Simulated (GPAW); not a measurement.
# Deformation density of Ni

Ni in the cubic space group Fm3̄m, a = 3.511 Å. Plotted is the PBE density from GPAW (a 700 eV cutoff and 19 × 19 × 19 k-points) minus the superposed densities of free spherical atoms, in a plane that holds the shortest Ni–Ni distance. The run is spin-polarised and started ferromagnetic. Green marks more electrons than in the free atoms, pink fewer; grey discs hide the 0.65 Å about each nucleus in or near the plane.

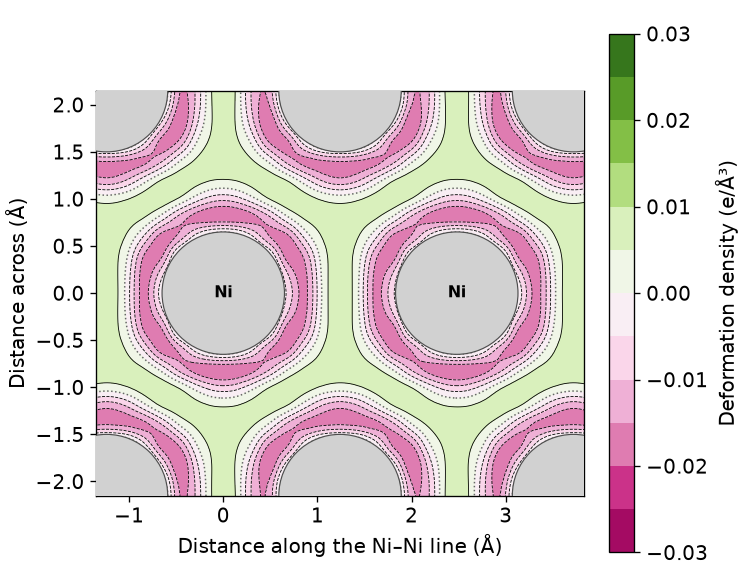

The two atoms are 2.48 Å apart. Halfway between them the deformation density is 0.012 e/Å³. There is no strong ridge between the nuclei, as is usual for metals, whose bonding electrons are spread over the whole crystal.

Unless a measurement is named, the values are calculated.

Measured cost: 28 s on 4 MPI ranks of Arm Neoverse N1, shared host (GPAW, SCF and density, PBE, spin-polarised, Ni, 1 atom, k-mesh 19×19×19, cutoff 700 eV).
